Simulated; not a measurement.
Molecular dynamics, with input and output: CH4 (part 1 of 2)

System: CH4 (disordered cell, 40 atoms in the cell).
Method: DFT r2SCAN-D3(BJ), scalar-relativistic, plane waves, PAW, no spin polarisation.

It belongs to a series of runs on one base structure; here: dynamics from the last frame of the run before. Figures and captions count atoms from 1; the log counts them from 0 in places.

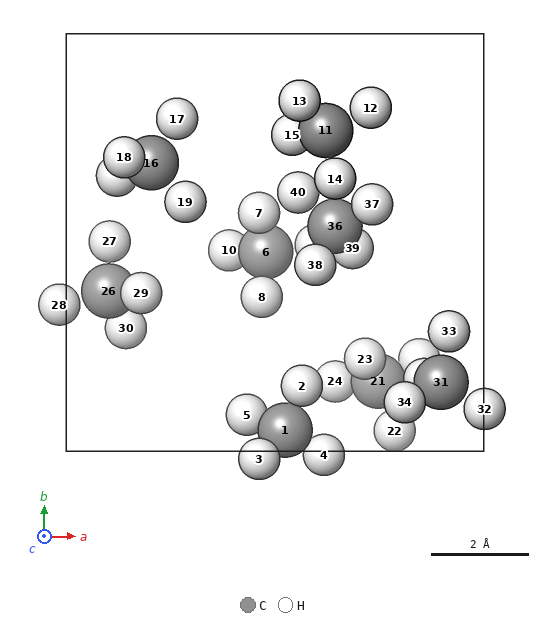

Figure 1. The structure as given in the input (spheres-only view of the cell of the calculation, along the c axis; atoms are numbered from 1 in the order of the input).

Input
```yaml
crystal:
  lattice:
    - [8.685429, 0.0, 0.0]
    - [0.0, 8.685429, 0.0]
    - [0.0, 0.0, 8.685429]
  atoms:
    - { symbol: C, position: [0.52405973, 0.05077377, 0.53182957] }
    - { symbol: H, position: [0.56431114, 0.15725065, 0.5825861] }
    - { symbol: H, position: [0.46215999, -0.01811414, 0.61711476] }
    - { symbol: H, position: [0.61701309, -0.00833685, 0.47447267] }
    - { symbol: H, position: [0.43242233, 0.08772471, 0.45202671] }
    - { symbol: C, position: [0.47764985, 0.47820165, 0.2412015] }
    - { symbol: H, position: [0.46155603, 0.57111455, 0.32838582] }
    - { symbol: H, position: [0.46811137, 0.36998156, 0.30161427] }
    - { symbol: H, position: [0.59719123, 0.49428802, 0.20908365] }
    - { symbol: H, position: [0.3900196, 0.48105681, 0.14749507] }
    - { symbol: C, position: [0.62136944, 0.76827705, 0.95545214] }
    - { symbol: H, position: [0.72927884, 0.82290721, 0.91880762] }
    - { symbol: H, position: [0.55873579, 0.83981973, 1.03978428] }
    - { symbol: H, position: [0.64383006, 0.65320388, 1.00270358] }
    - { symbol: H, position: [0.54094512, 0.75807095, 0.85888161] }
    - { symbol: C, position: [0.20377363, 0.69101835, 0.69715122] }
    - { symbol: H, position: [0.26534891, 0.79665234, 0.66636413] }
    - { symbol: H, position: [0.13869774, 0.70387475, 0.79963948] }
    - { symbol: H, position: [0.28543882, 0.59736467, 0.69948853] }
    - { symbol: H, position: [0.12143249, 0.6602265, 0.6037871] }
    - { symbol: C, position: [0.7472531, 0.1680192, 0.15658466] }
    - { symbol: H, position: [0.78640277, 0.04984494, 0.1651256] }
    - { symbol: H, position: [0.71538782, 0.22177137, 0.26556754] }
    - { symbol: H, position: [0.64416045, 0.16728705, 0.08784064] }
    - { symbol: H, position: [0.84531974, 0.22063554, 0.09967818] }
    - { symbol: C, position: [0.10171054, 0.3839657, 0.31861841] }
    - { symbol: H, position: [0.10387719, 0.50246185, 0.26854344] }
    - { symbol: H, position: [-0.01655428, 0.35141762, 0.34966537] }
    - { symbol: H, position: [0.17942875, 0.37903559, 0.41716618] }
    - { symbol: H, position: [0.14275498, 0.2953224, 0.2365001] }
    - { symbol: C, position: [0.89746067, 0.16539811, 0.73969251] }
    - { symbol: H, position: [1.00175483, 0.10146946, 0.75325512] }
    - { symbol: H, position: [0.91645077, 0.28716853, 0.77429633] }
    - { symbol: H, position: [0.81061226, 0.11739028, 0.81339145] }
    - { symbol: H, position: [0.85692241, 0.17332676, 0.62234053] }
    - { symbol: C, position: [0.6434524, 0.53929467, 0.61608407] }
    - { symbol: H, position: [0.73235702, 0.59130479, 0.68591772] }
    - { symbol: H, position: [0.59635588, 0.4466235, 0.68415337] }
    - { symbol: H, position: [0.68569038, 0.48684045, 0.5136776] }
    - { symbol: H, position: [0.55534386, 0.61981077, 0.59216849] }
basis:
  ecutwfc: 500.0
kpoints:
  mp_grid: { grid: [1, 1, 1] }
hamiltonian:
  xc: r2scan
  dispersion: d3bj
scf:
  occupations: { method: fermi_dirac, width: 0.05 }
  lower_state_search: "off"
md:
  timestep: 0.5
  n_steps: 30
  ensemble: nve
  temperature: 250.0
  initial_velocities: maxwell_boltzmann
  seed: 58473
```

Command:
```bash
dft run input.yaml --threads 1 --pin off --max-ram 3072MiB --backend cpu --events-out ev --progress --plain --runs-dir out
```

What the program printed
```
Warning: md: disabling space-group detection — thermal motion breaks the input geometry's symmetry, so no spatial operation reduces the k-mesh or symmetrises the density; time reversal is kept, so that k and −k are solved as one point where they differ and the mesh holds both, and exact exchange and, on two spinor components, a DFT+U term hold to it where the run has them: on two components no moment then forms, and a state that bears one, which a typed moment (crystal.atoms[].spin; refused beside efield: under a hybrid functional) reaches, can lie lower, under hf by electronvolts; crystal.symmetry.detect: false (a key that needs symmetry detection or time reversal refuses this as the deck is read) with time_reversal: false beside it drops time reversal too
Warning: the engine holds no damping parameters fitted to this dispersion correction and functional, so the run takes those fitted to r2scan beside the three-body term, which d3bj leaves out (hamiltonian.dispersion, under Limitations)
Engine: dft, aarch64-unknown-linux-gnu
Pseudopotentials: kind: paw
Pseudopotential: C, paw, valence charge 4, recommended cutoff 500 eV (meta_gga), C.paw
Pseudopotential: H, paw, valence charge 1, recommended cutoff 500 eV (meta_gga), H.paw
Functional definition: r2SCAN
  parameter k0 = 0.174
  parameter k1 = 0.065
  parameter a1 = 4.9479
  exchange = r2scan_x(k0 = k0, k1 = k1, a1 = a1)
  correlation = r2scan_c
Crystal: 40 atoms, lattice volume = 655.200 Å³
Basis set: ecut = 500 eV, 16663 PW (Γ), exchange–correlation on 256×256×256 points (64 copies of the dense FFT grid, shifted against one another)
Bands: 72, of which v1, the nominal top of the filled ones, is band 32 counted from 1 (31 counted from 0)
Symmetry: 1 space group operations
k-points: 1
Non-local potential: C, projectors of the file, l = 0: 2, l = 1: 2, l = 2: 1
Non-local potential: H, projectors of the file, l = 0: 2, l = 1: 1
PAW form: soft (Blöchl's): semilocal exchange-correlation on the pseudo side does not see the compensation charge
PAW frozen core: C, regenerated for the run's functional (the file was generated under x = pbe(κ = 0.804, μ = 0.2195149727645171), c = pbe(β = 0.06672455060314922))
PAW one-centre angular grid: C, 302 points (default); XC on 239 of its mesh's 2573 points in the sphere
PAW one-centre angular grid: H, 302 points (default); XC on 160 Gauss nodes
Initial density: superposition of atomic densities (neutral atoms: chi_scale 0, normalization atom), corrected by the library's trained network
Initial wavefunctions: pseudopotential atomic-orbital guess
Functional: x = r2scan, c = r2scan; τ floored in thin density (d = 2e-4 eV/Å³)
SCF iter   1: F=-2533.544033 eV  HF=-2534.444923 eV  |F-HF|=9.01e-1  |Δ(HF+E_count)|=         —  Δρ=2.98e-3  dr2=7.21e-2  dr2_τ=2.10e0  ethr=1.77e-3  ⟨swp⟩=6.0  Hψ=358  notcnv=0  defer=27
preconditioner: auto → Resta (q_TF=auto, 1.852 Å⁻¹)  ε∞=1.6  [insulator: Δε(μ)=7.650 eV  Ē_g=14.782 eV  σ=0.050 eV  W_gap=1.00  n_scr=80 (ndim 8)  ℏωp=11.6 eV  f_vac=0.402  D(μ)=0.00/eV (n_scr^D=0)  ε∞_Penn≈1.6]
SCF iter   2: F=-2533.575315 eV  HF=-2533.548768 eV  |F-HF|=2.65e-2  |Δ(HF+E_count)|=   8.96e-1  Δρ=2.13e-3  dr2=2.68e-2  dr2_τ=4.91e-4  ethr=1.13e-4  ⟨swp⟩=3.0  Hψ=135  notcnv=0  defer=32
SCF iter   3: F=-2533.573310 eV  HF=-2533.579092 eV  |F-HF|=5.78e-3  |Δ(HF+E_count)|=   3.03e-2  Δρ=1.40e-3  dr2=1.44e-2  dr2_τ=1.84e-3  ethr=4.19e-5  ⟨swp⟩=4.0  Hψ=99  notcnv=0
automatic band count: iteration 3 solves 40 bands in place of 72: the levels show a gap, and the empty bands left out lie too high to hold charge; the band table lists the bands solved (type scf.n_extra_bands for more)
SCF iter   4: F=-2533.578850 eV  HF=-2533.577560 eV  |F-HF|=1.29e-3  |Δ(HF+E_count)|=   1.53e-3  Δρ=4.58e-4  dr2=1.30e-3  dr2_τ=4.74e-5  ethr=2.25e-5  ⟨swp⟩=2.0  Hψ=76  notcnv=0
SCF iter   5: F=-2533.579373 eV  HF=-2533.579450 eV  |F-HF|=7.68e-5  |Δ(HF+E_count)|=   1.89e-3  Δρ=2.03e-4  dr2=3.11e-4  dr2_τ=1.62e-5  ethr=2.03e-6  ⟨swp⟩=4.0  Hψ=92  notcnv=0
SCF iter   6: F=-2533.579493 eV  HF=-2533.579491 eV  |F-HF|=1.94e-6  |Δ(HF+E_count)|=   4.15e-5  Δρ=5.46e-5  dr2=2.06e-5  dr2_τ=8.03e-7  ethr=4.85e-7  ⟨swp⟩=2.0  Hψ=71  notcnv=0
SCF iter   7: F=-2533.579761 eV  HF=-2533.579761 eV  |F-HF|=4.96e-7  |Δ(HF+E_count)|=   2.69e-4  Δρ=2.03e-5  dr2=1.80e-6  dr2_τ=1.03e-7  ethr=3.23e-8  ⟨swp⟩=2.0  Hψ=70  notcnv=0
SCF iter   8: F=-2533.579762 eV  HF=-2533.579762 eV  |F-HF|=3.08e-7  |Δ(HF+E_count)|=   7.42e-7  Δρ=8.09e-6  dr2=2.99e-7  dr2_τ=1.41e-8  ethr=2.81e-9  ⟨swp⟩=2.0  Hψ=64  notcnv=0
SCF iter   9: F=-2533.579762 eV  HF=-2533.579762 eV  |F-HF|=1.49e-8  |Δ(HF+E_count)|=   3.97e-7  Δρ=2.21e-6  dr2=1.83e-8  dr2_τ=1.65e-9  ethr=6.25e-11  ⟨swp⟩=3.0  Hψ=172  notcnv=0
SCF 1 converged in 9 iterations: F = -2533.579762 eV  dr2 = 1.83e-8
  greatest PAW one-centre occupation: 0.679 electrons in one spin orbital (limit 2), on the C atom at site 35 (counted from 0), in its partial waves of l = 0
md step     0: t =     0.00 fs  T =   250.0 K  F+E_penalty+E_count = -2533.57976195 eV  E_kin = 1.260285 eV  conserved = -2532.31947696 eV  (9 SCF iters)
Initial density: handed on by an earlier stage of this run
Initial wavefunctions: those handed on with the density
iter 1 solved again at ethr=3.33e-5 eV; its pass at ethr=3.10e-3 eV (dr2=2.13e-2 eV) is discarded
SCF iter   1: F=-2533.591366 eV  HF=-2533.605165 eV  |F-HF|=1.38e-2  |Δ(HF+E_count)|=         —  Δρ=2.36e-3  dr2=2.41e-2  dr2_τ=4.33e-3  ethr=3.33e-5  ⟨swp⟩=2.0  Hψ=222  notcnv=0
automatic band count: iteration 1 solves 37 bands in place of 72: the levels show a gap, and the empty bands left out lie too high to hold charge; the band table lists the bands solved (type scf.n_extra_bands for more)
preconditioner: auto → Resta (q_TF=auto, 1.852 Å⁻¹)  ε∞=1.9  [insulator: Δε(μ)=8.083 eV  Ē_g=12.435 eV  σ=0.050 eV  W_gap=1.00  n_scr=80 (ndim 8)  ℏωp=11.6 eV  f_vac=0.419  D(μ)=0.00/eV (n_scr^D=0)  ε∞_Penn≈1.9  vacuum switching on, ρ_ref=1.1e-2 e/Å³]
SCF iter   2: F=-2533.598751 eV  HF=-2533.598147 eV  |F-HF|=6.04e-4  |Δ(HF+E_count)|=   7.02e-3  Δρ=9.65e-4  dr2=2.32e-3  dr2_τ=4.35e-4  ethr=3.33e-5  ⟨swp⟩=4.0  Hψ=82  notcnv=0
SCF iter   3: F=-2533.598965 eV  HF=-2533.598814 eV  |F-HF|=1.52e-4  |Δ(HF+E_count)|=   6.67e-4  Δρ=3.10e-4  dr2=2.33e-4  dr2_τ=3.72e-5  ethr=3.63e-6  ⟨swp⟩=3.0  Hψ=77  notcnv=0
SCF iter   4: F=-2533.598984 eV  HF=-2533.598977 eV  |F-HF|=7.09e-6  |Δ(HF+E_count)|=   1.64e-4  Δρ=2.84e-5  dr2=3.53e-6  dr2_τ=3.60e-7  ethr=3.64e-7  ⟨swp⟩=3.0  Hψ=77  notcnv=0
SCF iter   5: F=-2533.599246 eV  HF=-2533.599246 eV  |F-HF|=4.82e-7  |Δ(HF+E_count)|=   2.69e-4  Δρ=4.98e-6  dr2=1.73e-7  dr2_τ=8.39e-9  ethr=5.52e-9  ⟨swp⟩=2.0  Hψ=68  notcnv=0
SCF iter   6: F=-2533.599246 eV  HF=-2533.599246 eV  |F-HF|=9.80e-10  |Δ(HF+E_count)|=   5.35e-7  Δρ=1.27e-6  dr2=1.20e-8  dr2_τ=1.50e-9  ethr=6.25e-11  ⟨swp⟩=5.0  Hψ=161  notcnv=0
SCF 2 converged in 6 iterations: F = -2533.599246 eV  dr2 = 1.20e-8
  greatest PAW one-centre occupation: 0.678 electrons in one spin orbital (limit 2), on the C atom at site 35 (counted from 0), in its partial waves of l = 0
md step     1: t =     0.50 fs  T =   253.9 K  F+E_penalty+E_count = -2533.59924630 eV  E_kin = 1.279737 eV  conserved = -2532.31950890 eV  (6 SCF iters)
[... from here on the SCF iterations and repeated set-up lines of each step are left out, up to the last step ...]
md step     2: t =     1.00 fs  T =   247.9 K  F+E_penalty+E_count = -2533.56842364 eV  E_kin = 1.249908 eV  conserved = -2532.31851588 eV  (6 SCF iters)
md step     3: t =     1.50 fs  T =   235.3 K  F+E_penalty+E_count = -2533.50280412 eV  E_kin = 1.185968 eV  conserved = -2532.31683599 eV  (6 SCF iters)
md step     4: t =     2.00 fs  T =   220.9 K  F+E_penalty+E_count = -2533.42864293 eV  E_kin = 1.113581 eV  conserved = -2532.31506240 eV  (6 SCF iters)
md step     5: t =     2.50 fs  T =   210.2 K  F+E_penalty+E_count = -2533.37361080 eV  E_kin = 1.059764 eV  conserved = -2532.31384681 eV  (4 SCF iters)
md step     6: t =     3.00 fs  T =   206.9 K  F+E_penalty+E_count = -2533.35669528 eV  E_kin = 1.043085 eV  conserved = -2532.31361022 eV  (3 SCF iters)
md step     7: t =     3.50 fs  T =   211.7 K  F+E_penalty+E_count = -2533.38171539 eV  E_kin = 1.067360 eV  conserved = -2532.31435543 eV  (3 SCF iters)
md step     8: t =     4.00 fs  T =   222.4 K  F+E_penalty+E_count = -2533.43710496 eV  E_kin = 1.121372 eV  conserved = -2532.31573256 eV  (3 SCF iters)
md step     9: t =     4.50 fs  T =   234.9 K  F+E_penalty+E_count = -2533.50118207 eV  E_kin = 1.183932 eV  conserved = -2532.31725010 eV  (3 SCF iters)
md step    10: t =     5.00 fs  T =   244.3 K  F+E_penalty+E_count = -2533.54985441 eV  E_kin = 1.231395 eV  conserved = -2532.31845937 eV  (6 SCF iters)
md step    11: t =     5.50 fs  T =   246.9 K  F+E_penalty+E_count = -2533.56384651 eV  E_kin = 1.244799 eV  conserved = -2532.31904734 eV  (3 SCF iters)
md step    12: t =     6.00 fs  T =   241.0 K  F+E_penalty+E_count = -2533.53384384 eV  E_kin = 1.214990 eV  conserved = -2532.31885358 eV  (3 SCF iters)
md step    13: t =     6.50 fs  T =   227.2 K  F+E_penalty+E_count = -2533.46315587 eV  E_kin = 1.145292 eV  conserved = -2532.31786387 eV  (4 SCF iters)
md step    14: t =     7.00 fs  T =   208.6 K  F+E_penalty+E_count = -2533.36787822 eV  E_kin = 1.051641 eV  conserved = -2532.31623691 eV  (3 SCF iters)
md step    15: t =     7.50 fs  T =   190.4 K  F+E_penalty+E_count = -2533.27408424 eV  E_kin = 0.959707 eV  conserved = -2532.31437758 eV  (3 SCF iters)
md step    16: t =     8.00 fs  T =   178.2 K  F+E_penalty+E_count = -2533.21110972 eV  E_kin = 0.898172 eV  conserved = -2532.31293809 eV  (3 SCF iters)
md step    17: t =     8.50 fs  T =   176.3 K  F+E_penalty+E_count = -2533.20130617 eV  E_kin = 0.888728 eV  conserved = -2532.31257833 eV  (3 SCF iters)
md step    18: t =     9.00 fs  T =   185.8 K  F+E_penalty+E_count = -2533.25014250 eV  E_kin = 0.936604 eV  conserved = -2532.31353890 eV  (3 SCF iters)
md step    19: t =     9.50 fs  T =   203.8 K  F+E_penalty+E_count = -2533.34273306 eV  E_kin = 1.027295 eV  conserved = -2532.31543763 eV  (3 SCF iters)
md step    20: t =    10.00 fs  T =   224.6 K  F+E_penalty+E_count = -2533.44959569 eV  E_kin = 1.132075 eV  conserved = -2532.31752085 eV  (6 SCF iters)
md step    21: t =    10.50 fs  T =   241.8 K  F+E_penalty+E_count = -2533.53814339 eV  E_kin = 1.219065 eV  conserved = -2532.31907811 eV  (3 SCF iters)
md step    22: t =    11.00 fs  T =   250.8 K  F+E_penalty+E_count = -2533.58380969 eV  E_kin = 1.264133 eV  conserved = -2532.31967682 eV  (3 SCF iters)
md step    23: t =    11.50 fs  T =   249.5 K  F+E_penalty+E_count = -2533.57714273 eV  E_kin = 1.257966 eV  conserved = -2532.31917706 eV  (3 SCF iters)
md step    24: t =    12.00 fs  T =   239.7 K  F+E_penalty+E_count = -2533.52606736 eV  E_kin = 1.208332 eV  conserved = -2532.31773510 eV  (3 SCF iters)
md step    25: t =    12.50 fs  T =   225.6 K  F+E_penalty+E_count = -2533.45317228 eV  E_kin = 1.137332 eV  conserved = -2532.31584047 eV  (3 SCF iters)
md step    26: t =    13.00 fs  T =   213.0 K  F+E_penalty+E_count = -2533.38799448 eV  E_kin = 1.073792 eV  conserved = -2532.31420204 eV  (3 SCF iters)
md step    27: t =    13.50 fs  T =   206.8 K  F+E_penalty+E_count = -2533.35602619 eV  E_kin = 1.042571 eV  conserved = -2532.31345491 eV  (3 SCF iters)
md step    28: t =    14.00 fs  T =   209.3 K  F+E_penalty+E_count = -2533.36886444 eV  E_kin = 1.055015 eV  conserved = -2532.31384923 eV  (3 SCF iters)
md step    29: t =    14.50 fs  T =   219.2 K  F+E_penalty+E_count = -2533.42031492 eV  E_kin = 1.105166 eV  conserved = -2532.31514892 eV  (3 SCF iters)
automatic band count: iteration 1 solves 37 bands in place of 72: the levels show a gap, and the empty bands left out lie too high to hold charge; the band table lists the bands solved (type scf.n_extra_bands for more)
preconditioner: auto → Resta (q_TF=auto, 1.852 Å⁻¹)  ε∞=1.9  [insulator: Δε(μ)=8.040 eV  Ē_g=12.424 eV  σ=0.050 eV  W_gap=1.00  n_scr=80 (ndim 8)  ℏωp=11.6 eV  f_vac=0.422  D(μ)=0.00/eV (n_scr^D=0)  ε∞_Penn≈1.9  vacuum switching on, ρ_ref=1.1e-2 e/Å³]
md step    30: t =    15.00 fs  T =   232.7 K  F+E_penalty+E_count = -2533.48992843 eV  E_kin = 1.173116 eV  conserved = -2532.31681235 eV  (6 SCF iters)
```

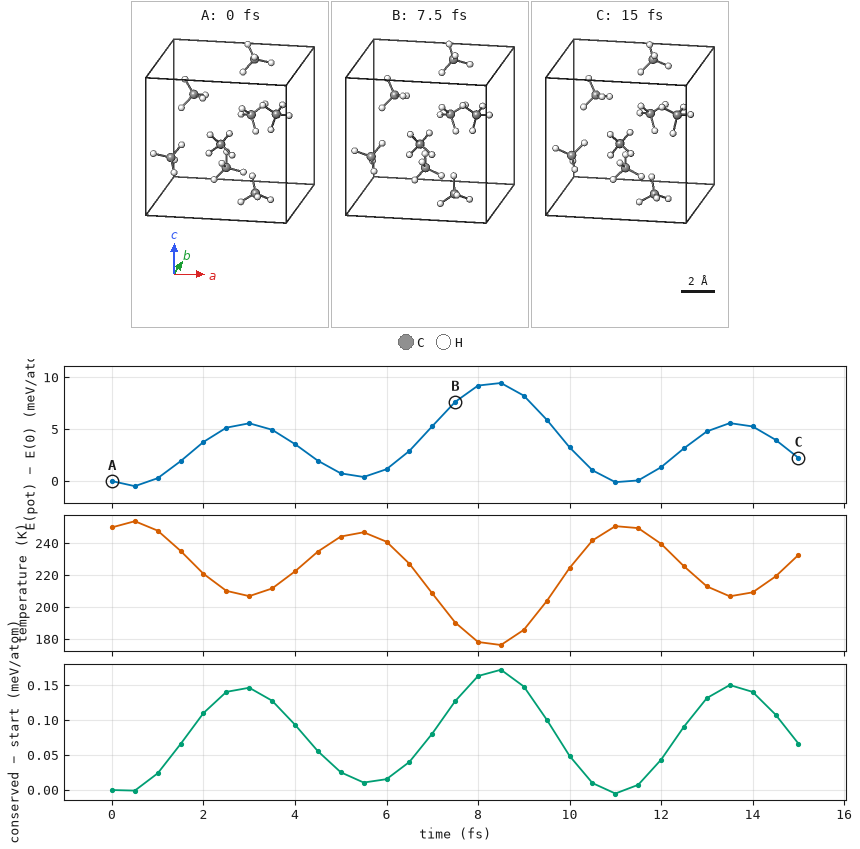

Figure 2. Frames of the molecular dynamics (ball-and-stick, simulation cell, seen slightly off an axis) above the curves, on which the letters mark them. The trajectory kept here has 31 frames over 15 fs. The temperature starts at 250 K, ranges from 176 to 254 K and averages 215 K over the second half. The potential energy ends 2.2 meV/atom above its first value. The conserved quantity stays within 0.18 meV/atom. With the common drift removed, the root-mean-square displacement is 0.19 Å, and H29 has moved furthest (0.38 Å).

```
preconditioner: auto → Resta (q_TF=auto, 1.852 Å⁻¹)  ε∞=1.6  [insulator: Δε(μ)=8.033 eV  Ē_g=15.100 eV  σ=0.050 eV  W_gap=1.00  n_scr=80 (ndim 8)  ℏωp=11.6 eV  f_vac=0.421  D(μ)=0.00/eV (n_scr^D=0)  ε∞_Penn≈1.6  vacuum switching on, ρ_ref=1.7e-2 e/Å³]
Free energy (F): -2533.489928 eV
Harris-Foulkes:  -2533.489928 eV  (|F-HF|=3.04e-9)
Internal energy: -2533.489928 eV  (E = F + TS)
E sigma→0 (E₀):  -2533.489928 eV
Fermi energy:    -3.130614 eV
--- Per-component energies (eV) ---
  E_band       = -636.777652
  E_kinetic    = 1177.715251
  E_local      = -3809.482076  (includes V_loc(G=0)·N_el)
[...]
  E_nonlocal   = 270.027662
  E_hartree    = 1345.101385
  E_xc         = -670.797374
  E_vxc        = -942.476657  (∫ρ·V_xc dr)
  E_paw        = -827.359183  (= ΣΔE_a)
  E_vpaw       = -80.622189  (= ΣTr[D̂ρ^β])
  E_aug_tail   = -0.015481  (compensation charges beyond the density's cutoff)
  E_vtau       = 57.872921  (kinetic-family band-sum trace: ∫τ·v_τ [+ j·A + Jᵃ·Aᵃ] dr)
  E_ewald      = -18.076122
  E_disp       = -0.405801  (pairwise vdW)
  E_core_change = -0.198190  (= ΣΔE_core)
  E_smearing   = -0.000000  (= −TS)
  E_closure    = -0.000000  (closes the sum)
  Σ components = -2533.489928   (vs F -2533.489928, Δ=0.00e0)
```

The r2SCAN-D3(BJ) dynamics run behind this (40 atoms in its input) took 12 min of wall time on one thread of Arm Neoverse V2, with a peak memory of 1.6 GiB. The host was shared with other jobs. The program was a development build.
